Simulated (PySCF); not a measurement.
C₆H₁₀Cl₂Si

| atom | x (Å) | y (Å) | z (Å) |
| --- | --- | --- | --- |
| Cl | 3.5895 | -0.4261 | 0.9517 |
| C | 2.3787 | 0.1690 | -0.2248 |
| C | 1.0222 | 0.3963 | 0.4260 |
| C | 0.4542 | -0.9087 | 0.9134 |
| C | -0.7516 | -1.4102 | 0.7000 |
| C | -1.8771 | -0.8194 | -0.0964 |
| C | -1.8685 | 0.7101 | -0.1584 |
| Si | -0.1735 | 1.3217 | -0.7467 |
| Cl | 0.1489 | 0.7650 | -2.6633 |
| H | 2.3180 | -0.5805 | -1.0132 |
| H | 2.7838 | 1.0957 | -0.6308 |
| H | 1.1894 | 1.0248 | 1.3093 |
| H | 1.1504 | -1.4853 | 1.5099 |
| H | -0.9752 | -2.3815 | 1.1236 |
| H | -2.8233 | -1.1617 | 0.3316 |
| H | -1.8260 | -1.2239 | -1.1134 |
| H | -2.0774 | 1.1040 | 0.8364 |
| H | -2.6751 | 1.0489 | -0.8085 |
| H | 0.0028 | 2.7712 | -0.6541 |

Geometry: GFN2-xTB.

Computed with PBE0/pcSseg-1, SCF density, gas phase, non-relativistic (PySCF 2.14.0).

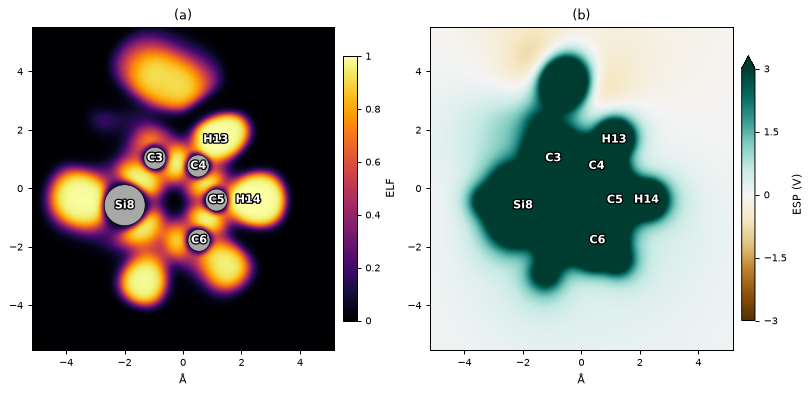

Figure 1. (a) electron localisation function; (b) electrostatic potential on the plane of atoms C4, C5 and C6. Grey discs cover the atomic cores in the ELF map.

Q: Describe what can be read from this map.

A: The plane passes through C, Si and H nuclei.
C–C (1.32 Å): the ELF peaks at about 0.95 between the atoms; a short, multiple covalent bond.
C–Si (1.91 Å): the ELF peaks at about 0.95 between the atoms; a covalent bond.
C–H (1.08 Å): the ELF climbs to about 1 towards the hydrogen, as it does in any bond to H (an ordinary covalent bond to hydrogen).
C–C (1.50 Å): the ELF peaks at about 0.95 between the atoms (localised, covalent bonding).
The ELF also peaks beside Cl1, away from the bonds: lone-pair regions.
In this plane, outside the dense part of the molecule, the potential is most negative (−0.8 V) near Cl1, which lies off the plane.

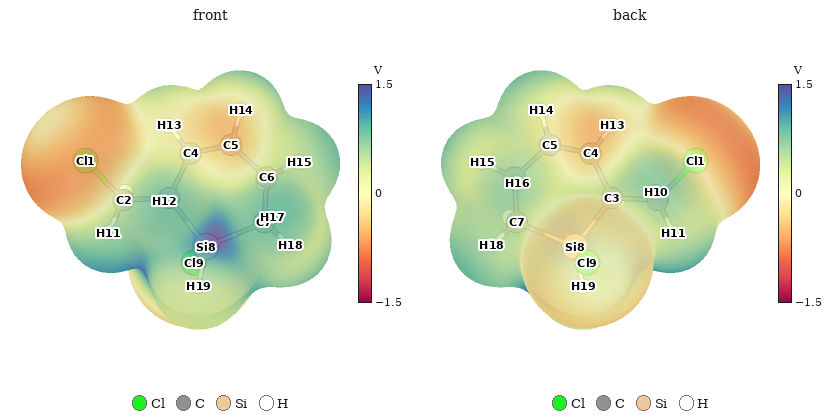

Figure 2. The electrostatic potential painted on the density surface at 0.002 e/bohr³, seen from the front and from behind; the colour scale runs from red (negative) to blue (positive).

Q: Which sites attract a positive test charge, and which a negative one?

A: A positive charge is drawn to the negative regions and a negative charge to the positive ones. The most negative region (about −0.8 V) lies over Cl1, the most positive (about +1.4 V) over Si8.

Q: How polar is the molecule by this calculation?

A: Its dipole moment is 2.52 D.

The PBE0/pcSseg-1 NMR shielding run behind this (19 atoms in its input) took 2.3 min (wall time) on one thread of Intel Xeon at 2.5 GHz, with a peak memory of 1.1 GiB. The host was shared with other jobs.
